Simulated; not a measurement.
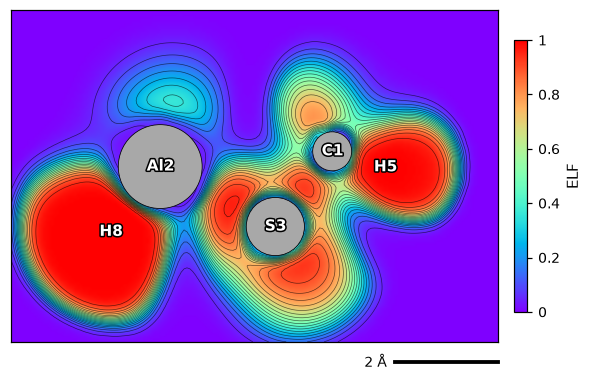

The picture shows: CH7AlS (SMILES C[SH+][AlH3-]). ELF on the plane of atoms C1, S3 and Al2. Grey discs cover the atomic cores.

Geometry: r2SCAN-D4/def2-SVP.

Method: isolated molecule in a Gaussian basis; Kohn-Sham density functional theory, functional PBE0.

Input

```
crystal:
  periodic: [false, false, false]
  atoms:
    - {symbol: C, position_ang: [-1.795291, 0.761897, 1.356191]}
    - {symbol: Al, position_ang: [0.083343, -1.068355, 3.420533]}
    - {symbol: S, position_ang: [-2.098696, 0.108281, 3.031181]}
    - {symbol: H, position_ang: [-1.874479, -0.101793, 0.682530]}
    - {symbol: H, position_ang: [-2.563342, 1.502845, 1.099301]}
    - {symbol: H, position_ang: [-0.784672, 1.186313, 1.287498]}
    - {symbol: H, position_ang: [-1.847564, 1.244317, 3.724253]}
    - {symbol: H, position_ang: [-0.093334, -1.443639, 4.963857]}
    - {symbol: H, position_ang: [1.043309, 0.158926, 3.034184]}
    - {symbol: H, position_ang: [-0.146017, -2.192982, 2.303171]}
basis:
  gaussian:
    orbitals: def2-TZVPD
hamiltonian:
  xc: {name: PBE0}
output: {forces: true, orbitals: {seedname: orbitals}}
```

Launched as:

```sh
dft run input.yaml --threads 2 --pin off --max-ram 4350MiB --events-out events.jsonl --progress --plain --runs-dir runs
```

Question: What do the fields say about this system?

Answer: Atoms in the plane: C, Al, S and H.
C–S (1.82 Å): the ELF peaks at about 0.90 between the atoms, as expected for localised, covalent bonding.
Al–S (2.51 Å): the ELF peaks at about 0.95 in the valence shell of S, 0.9 Å from its nucleus, and is about 0.90 at the midpoint.
C–H (1.10 Å): the ELF climbs to about 1 towards the hydrogen, as it does in any bond to H: a covalent bond by its length.
Al–H (1.60 Å): the ELF climbs to about 1 towards the hydrogen.
The ELF also peaks beside S3, away from the bonds: lone-pair regions.

Timing: the run behind this (10 atoms in its input) needed 5.1 s on 2 threads of Intel Xeon Platinum 8488C (Sapphire Rapids). The host was shared, and the program was a development build.
